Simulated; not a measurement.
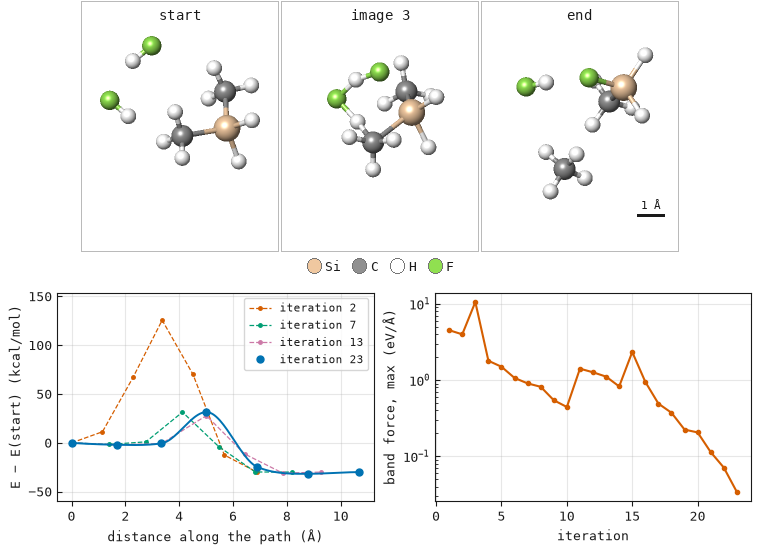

A nudged-elastic-band calculation for C₂H₁₀F₂Si. Images are numbered from 0 (start) to 6 (end). The plot follows the band through its iterations. Style: ball-and-stick. Shown at a tilt.

The calculation used an electronic-structure code, RKS PBE0-D4/def2-SVP. Settings: 5 movable images; climbing image.

**Did the band converge, and can the barrier be trusted?**

The run is converged, with reservations. The band converged in 23 iterations. The largest component of the band force went from 4.5 to 0.034 eV/Å. The climbing image converged on the top of the path. The largest force component is 0.29 eV/Å at the start and 0.84 eV/Å at the end; unless such forces sit on atoms held in place, that end is no minimum, and the barrier measured from it can be far off. The first iteration put the highest image at 177.3 kcal/mol. The highest point, image 3, lies 31.5 kcal/mol above the start and 61.5 kcal/mol above the end; the end is at −29.9 kcal/mol relative to the start. Image 5 lies below both ends, at −31.7 kcal/mol, so an end isn't at the bottom of its valley.

Cost: 5.7 min on 8 threads of Intel Xeon @ 2.50GHz (shared host).
